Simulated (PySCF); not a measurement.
# B2PLYP/6-31G run of [SiH3]− (SMILES [SiH3-])

What is the vertical singlet–triplet gap of [SiH3]− at B2PLYP/6-31G? The job is set up through a Python script.

The results are computed with PySCF 2.14.0.

## 1. The molecule

The species is [SiH3]− (4 atoms), meant as a singlet with charge -1. SMILES: `[SiH3-]`. The coordinates come from a PBE0-D4/def2-TZVPD relaxation.

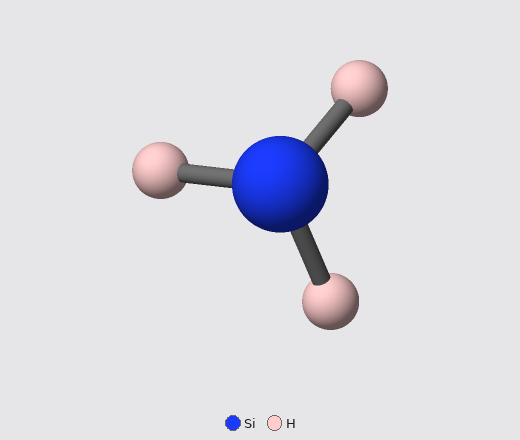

Viewed from a chosen angle; silicon blue, hydrogen pink.

## 2. The energy at B2PLYP/6-31G

The input, job.py:

```python
# [SiH3-]
from pyscf import gto, dft, mp

mol = gto.M(
    atom='''
Si     0.539700    -0.050700    -0.300900
H      0.426600     0.622300     1.085900
H     -0.298500    -1.283700     0.106800
H     -0.667800     0.712200    -0.891800
''',
    verbose=3,
    charge=-1,
    max_memory=1860,
    basis='6-31g',
)

mf = dft.RKS(mol)
mf.xc = '0.53*HF + 0.47*B88, 0.73*LYP'
mf.conv_tol = 1e-10
mf.grids.level = 5
mf.kernel()
if not mf.converged:
    mf = mf.newton().run(mf.mo_coeff, mf.mo_occ)

pt = mp.MP2(mf, frozen=5).run()
energy = mf.e_tot + 0.27 * pt.e_corr
print('PT2 part  %.8f' % (0.27 * pt.e_corr))
print('E(%s) = %.9f' % ('B2PLYP', energy))
```

Run with:

```console
$ OMP_NUM_THREADS=1 python job.py
```

Log:

```text
converged SCF energy = -291.03809591884
E(RMP2) = -291.11313439045  E_corr = -0.0750384716101952
E(SCS-RMP2) = -291.122483255652  E_corr = -0.0843873368122014
PT2 part  -0.02026039
E(B2PLYP) = -291.058356306
```

It took 1.8 s on 1 thread of Arm Neoverse V2, shared host; peak memory 0.18 GiB.

## 3. The triplet, same level

The input, run.py:

```python
from pyscf import gto, dft, mp

mol = gto.Mole()
mol.atom = '''
Si     1.019885    -0.095809    -0.568619
H      0.806157     1.175977     2.052054
H     -0.564083    -2.425841     0.201823
H     -1.261959     1.345863    -1.685258
'''
mol.charge = -1
mol.basis = '6-31g'
mol.spin = 2
mol.max_memory = 1860
mol.verbose = 3
mol.unit = 'bohr'
mol.build()

calc0 = dft.UKS(mol)
calc0.xc = '0.53*HF + 0.47*B88, 0.73*LYP'
calc0.conv_tol = 1e-10
calc0.grids.level = 5
calc0.kernel()
if not calc0.converged:
    calc0 = calc0.newton().run(calc0.mo_coeff, calc0.mo_occ)

pt = mp.MP2(calc0, frozen=5).run()
e_final = calc0.e_tot + 0.27 * pt.e_corr
print('PT2 part  %.8f' % (0.27 * pt.e_corr))
print('E(%s) = %.9f' % ('B2PLYP', e_final))
```

Run with:

```console
$ OMP_NUM_THREADS=1 python run.py
```

Log:

```text
WARN: HOMO 0.0637225349499218 >= LUMO -0.197580499421847

WARN: HOMO 0.167788997168975 >= LUMO 0.148768403704265

WARN: HOMO 0.157689773407334 >= LUMO 0.138381797189694

WARN: HOMO 0.158900787881303 >= LUMO 0.142127479214278

WARN: HOMO 0.158347103712976 >= LUMO 0.141794308521765

WARN: HOMO 0.158164009903683 >= LUMO 0.141946544389473

WARN: HOMO 0.158106287954936 >= LUMO 0.141911088682565

WARN: HOMO 0.158113715719773 >= LUMO 0.141936389478838

WARN: HOMO 0.15811372645388 >= LUMO 0.141935950296006

WARN: HOMO 0.15811401307878 >= LUMO 0.141936030551322

WARN: HOMO 0.158114057981072 >= LUMO 0.141935651782447

WARN: HOMO 0.158113934576755 >= LUMO 0.141935554876637

WARN: HOMO 0.15811385327739 >= LUMO 0.141935781993942

WARN: HOMO 0.158113611069163 >= LUMO 0.141936113741736

WARN: HOMO 0.158112600224516 >= LUMO 0.141937441869421

WARN: HOMO 0.158104528286164 >= LUMO 0.141941415975787

WARN: HOMO 0.158086525349752 >= LUMO 0.141944388152034

WARN: HOMO 0.15802513235589 >= LUMO 0.141953904029065

WARN: HOMO 0.157979575233702 >= LUMO 0.141958065979725

WARN: HOMO 0.157847262471692 >= LUMO 0.141969885816771

WARN: HOMO 0.157955720570686 >= LUMO 0.141961470525637

WARN: HOMO 0.157989980015115 >= LUMO 0.141958391096749

WARN: HOMO 0.157992258382265 >= LUMO 0.141958252039543

WARN: HOMO 0.158122299180578 >= LUMO 0.141944393490518

WARN: HOMO 0.158050731903064 >= LUMO 0.14195811726138

WARN: HOMO 0.157865819746194 >= LUMO 0.141979061945748

WARN: HOMO 0.157926406501945 >= LUMO 0.141978669971995

WARN: HOMO 0.157763315691729 >= LUMO 0.141993192247615

WARN: HOMO 0.157852010447925 >= LUMO 0.141989068052967

WARN: HOMO 0.157873982449374 >= LUMO 0.141989851040675

WARN: HOMO 0.158013481060127 >= LUMO 0.141985548038674

WARN: HOMO 0.158074452850681 >= LUMO 0.141984194915069

WARN: HOMO 0.158040950902781 >= LUMO 0.141985904876709

WARN: HOMO 0.158124113346025 >= LUMO 0.141982268284583

WARN: HOMO 0.158077799381965 >= LUMO 0.141984386005407

WARN: HOMO 0.158097726927297 >= LUMO 0.14198353152684

WARN: HOMO 0.158098580554969 >= LUMO 0.141983503139971

WARN: HOMO 0.158099190689189 >= LUMO 0.141983496120716

converged SCF energy = -290.874169247491  <S^2> = 2.0032503  2S+1 = 3.0021661
E(UMP2) = -290.937289120905  E_corr = -0.0631198734142846
E(SCS-UMP2) = -290.944507315366  E_corr = -0.0703380678750049
PT2 part  -0.01704237
E(B2PLYP) = -290.891211613
```

Wall time 7.5 s (1 thread of Arm Neoverse V2, shared host); peak memory 0.19 GiB.

## 4. Summary of results

At B2PLYP/6-31G, 5 core orbitals frozen:

| quantity | value |
| --- | --- |
| singlet: total energy | -291.05836 Eh |
| singlet: HOMO energy (SCF part's orbitals) | -0.07 eV |
| singlet: LUMO energy (SCF part's orbitals) | 8.38 eV |
| singlet: HOMO–LUMO gap (to an unbound level, set by the basis) | 8.46 eV |
| triplet: total energy | -290.89121 Eh |
| triplet: HOMO energy (SCF part's orbitals) (highest over α and β) | 4.30 eV |
| triplet: ⟨S²⟩ | 2.003 |
| vertical energy of the triplet above the singlet | 4.548 eV |

**Reading.** At this shape the triplet lies 4.55 eV (105 kcal/mol) above the singlet. For an anion a state so high probably lies above electron detachment. The HOMO (triplet) lies at positive energy, 4.30 eV; only total energies tell whether the electron is bound.
